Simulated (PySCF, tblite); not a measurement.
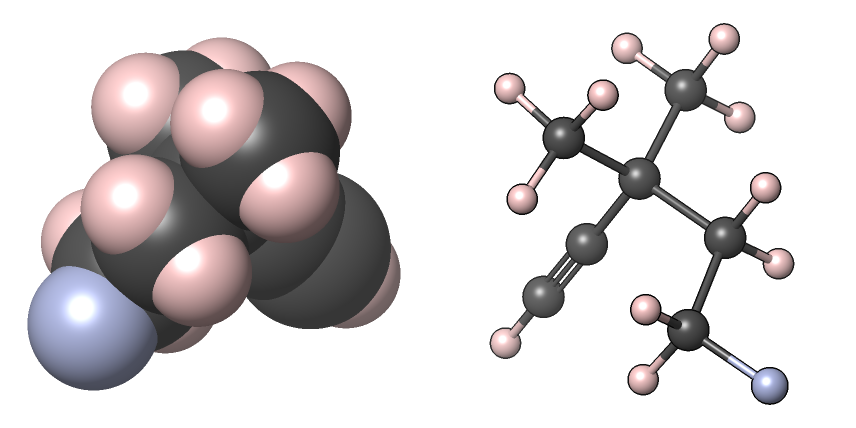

Both panels show the same species. Colours: carbon dark grey, fluorine light blue, hydrogen pink.

The geometry was computed by an optimisation with GFN2-xTB. A GFN2-xTB frequency run at this geometry shows a minimum.

**What is the molecular formula?**

C₇H₁₁F, 19 atoms: 7 carbon, 11 hydrogen and 1 fluorine.

**Does it have rings?**

It has no ring.

**Give a SMILES string for it.**

C#CC(C)(C)CCF

More results for the same structure follow; atom numbers are the same in all pictures, views and colours differ.

Shape

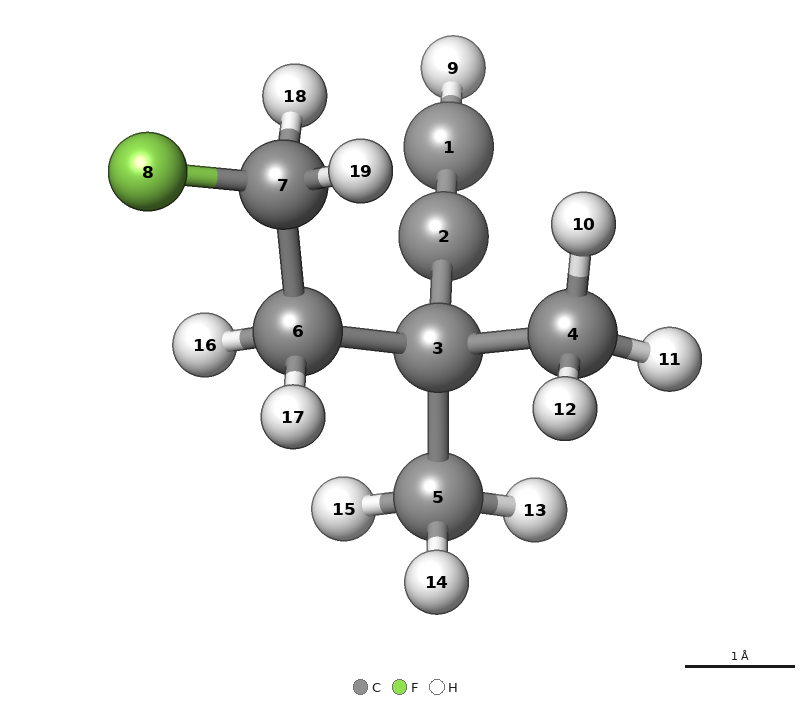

A GFN2-xTB frequency run at this geometry shows a minimum.

List the bonds and their lengths. Leave out bonds to hydrogen.

| bond | length (Å) | order |
| --- | --- | --- |
| C1–C2 | 1.197 | triple |
| C2–C3 | 1.458 | single |
| C3–C4 | 1.534 | single |
| C3–C5 | 1.535 | single |
| C3–C6 | 1.540 | single |
| C6–C7 | 1.522 | single |
| C7–F8 | 1.376 | single |

NMR shielding

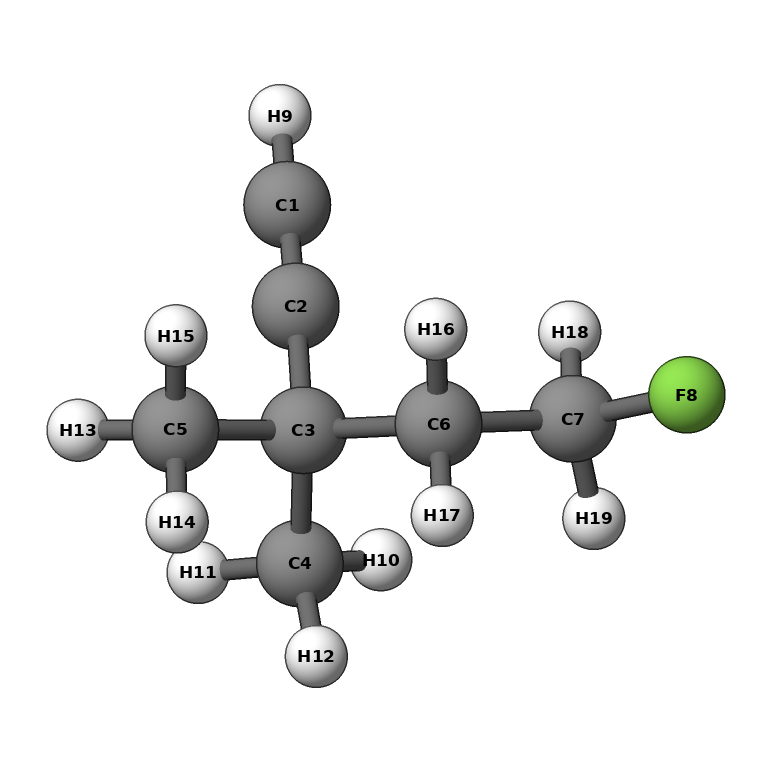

A GFN2-xTB frequency run at this geometry shows a minimum. Method: GIAO PBE0/pcSseg-1 NMR shielding, non-relativistic, gas phase (PySCF 2.14.0). Principal shieldings σ11 ≤ σ22 ≤ σ33, span Ω = σ33 − σ11, skew κ = 3(σiso − σ22)/Ω.

Give the shielding tensors of the F atoms.

```csv
atom,σ11,σ22,σ33,σiso,Ω,κ
F8,399.3,424.2,460.0,427.8,60.7,0.18
```

Shieldings and span in ppm.

Dipole moment

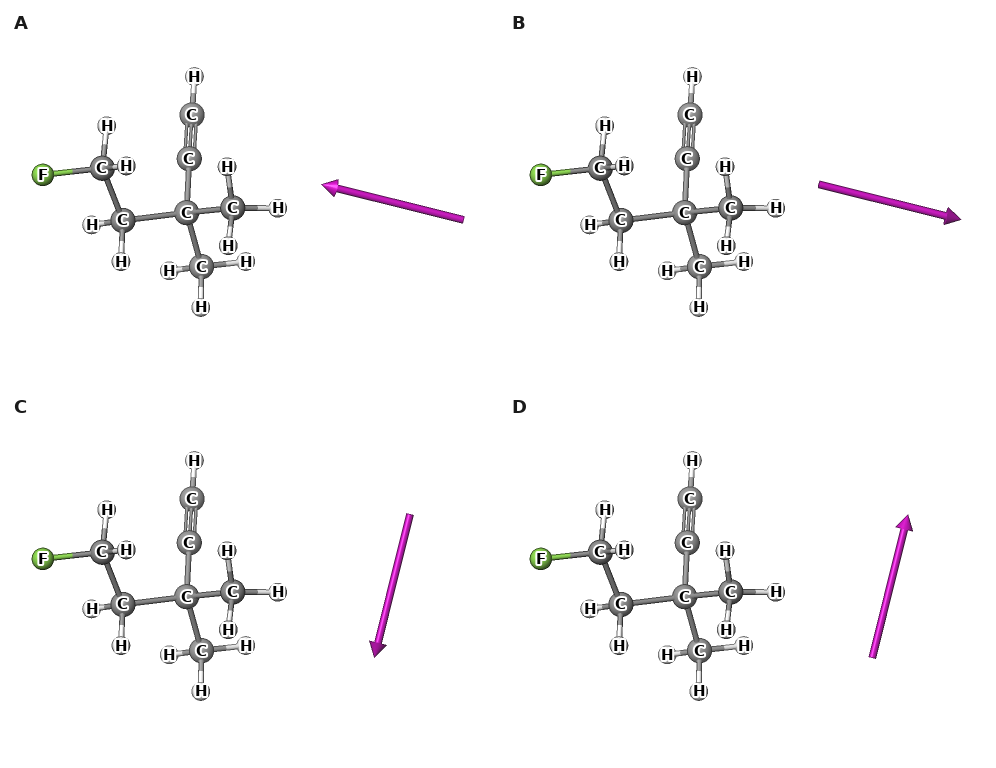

The same molecule four times, each with an arrow. A GFN2-xTB frequency run at this geometry shows a minimum. Level of theory: PBE0/pcSseg-1, gas phase (PySCF 2.14.0).

**Which arrow points along the dipole moment, from the negative to the positive end?**

B. The dipole moment is 1.97 D.

Charges

The questions are on ESP-fitted charges. A GFN2-xTB frequency run at this geometry shows a minimum. Level of theory: PBE0/pcSseg-1, gas phase (PySCF 2.14.0).

**Which atom carries the highest charge (most positive or least negative)?**

C3 (0.50 e).

**And the lowest?**

C5 (−0.64 e).

Give the ESP-fitted charges atom by atom.

```json
{"atom": "C1", "value (e)": "−0.41"}
{"atom": "C2", "value (e)": "−0.11"}
{"atom": "C3", "value (e)": "0.50"}
{"atom": "C4", "value (e)": "−0.51"}
{"atom": "C5", "value (e)": "−0.64"}
{"atom": "C6", "value (e)": "−0.17"}
{"atom": "C7", "value (e)": "0.21"}
{"atom": "F8", "value (e)": "−0.28"}
{"atom": "H9", "value (e)": "0.30"}
{"atom": "H10", "value (e)": "0.12"}
{"atom": "H11", "value (e)": "0.15"}
{"atom": "H12", "value (e)": "0.14"}
{"atom": "H13", "value (e)": "0.18"}
{"atom": "H14", "value (e)": "0.16"}
{"atom": "H15", "value (e)": "0.17"}
{"atom": "H16", "value (e)": "0.08"}
{"atom": "H17", "value (e)": "0.06"}
{"atom": "H18", "value (e)": "0.04"}
{"atom": "H19", "value (e)": "0.03"}
```

Wall times with 19 atoms in the input: PBE0/pcSseg-1 NMR shielding in PySCF, 33 s, on one thread of Arm Neoverse V2. The hosts were shared with other jobs, which can slow a run.
